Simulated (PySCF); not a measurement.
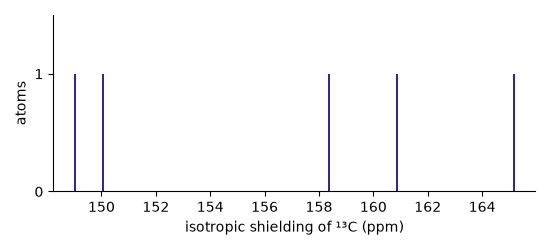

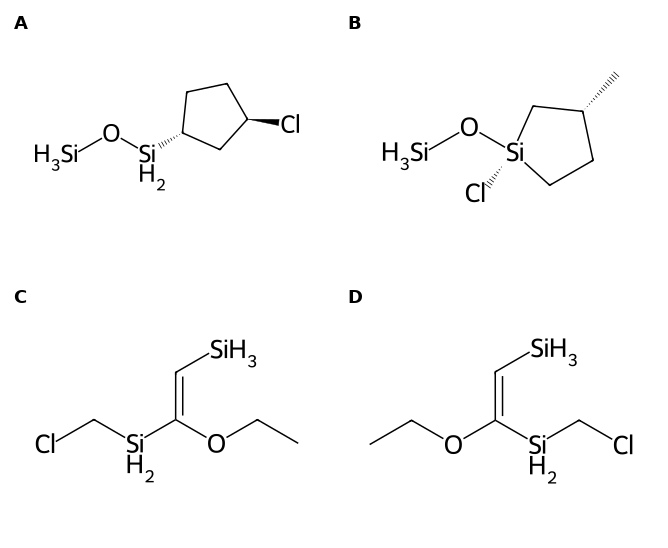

The sticks are computed shieldings of one of the molecules, for one fixed geometry (GFN2-xTB) with near-equal lines merged to their mean. Low shielding means a high chemical shift. Method: GIAO PBE0/pcSseg-1 NMR shielding, non-relativistic, gas phase (PySCF 2.14.0).

Question: Which molecule gives this pattern?

Answer: B, `C[C@@H]1CC[Si@@](Cl)(O[SiH3])C1`. Its 5 C atoms give lines at 149.0, 150.0, 158.4, 160.9, 165.2 ppm.

The geometry is semi-empirical. Around Si such bond lengths and angles can be off by a tenth of an ångström or more and by several degrees, and values that hang on the shape move with them.

Time and hardware: 4 timed runs behind this (PBE0/pcSseg-1 NMR shielding; inputs of 22 atoms) took 1.9 min of wall time each, on one thread of Arm Neoverse N1. The hosts were shared with other jobs.
